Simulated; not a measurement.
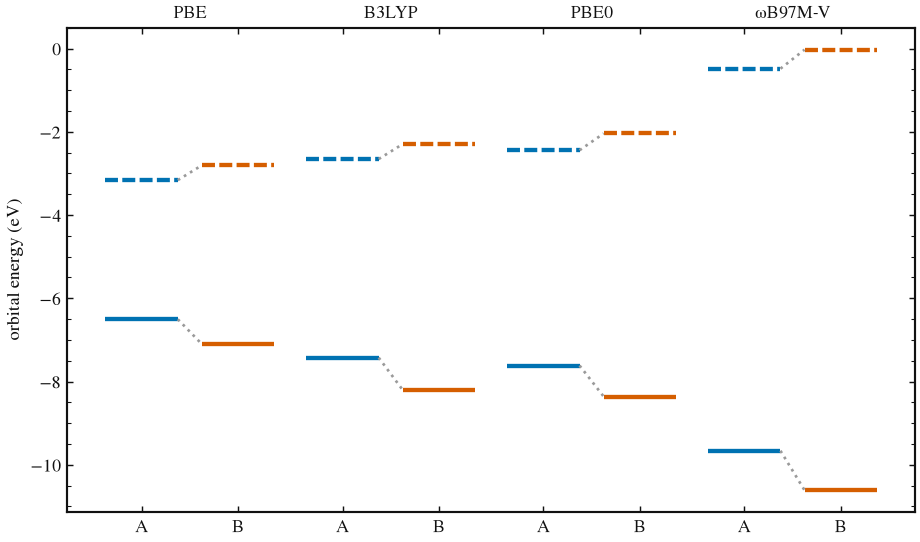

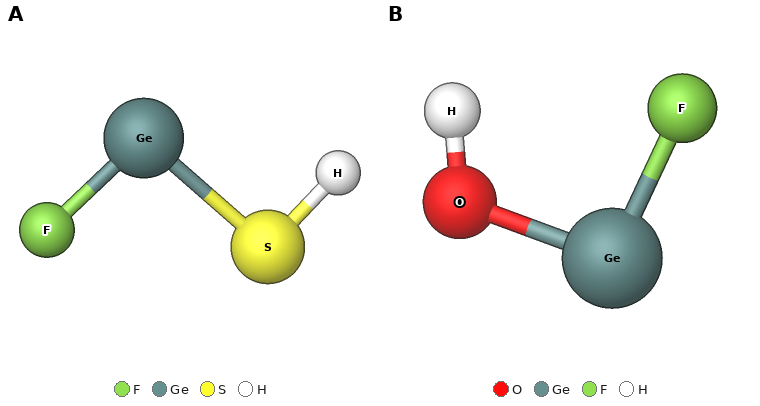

One change: A, GeHSF (SMILES [F][Ge][SH]), becomes B, GeHOF (SMILES [OH][Ge][F]). SH on Ge is replaced by OH. HOMO (solid) and LUMO (dashed) computed in def2-TZVPP at PBE0-D4/def2-TZVP geometries, both minima by their frequencies, gas phase.

### What does the change do to HOMO and LUMO?

PBE: the HOMO falls by 0.60 eV, the LUMO rises by 0.36 eV, and the separation goes from 3.34 to 4.30 eV. B3LYP: the HOMO falls by 0.78 eV, the LUMO rises by 0.36 eV, and the separation goes from 4.77 to 5.91 eV. PBE0: the HOMO falls by 0.75 eV, the LUMO rises by 0.40 eV, and the separation goes from 5.17 to 6.32 eV. ωB97M-V: the HOMO falls by 0.95 eV, the LUMO rises by 0.46 eV, and the separation goes from 9.18 to 10.58 eV.

### Do the functionals agree on the effect?

They agree on the direction for both levels; the HOMO shift lies between −0.95 and −0.60 eV and the LUMO shift between 0.36 and 0.46 eV, while the separations themselves differ by up to 6.3 eV between functionals.
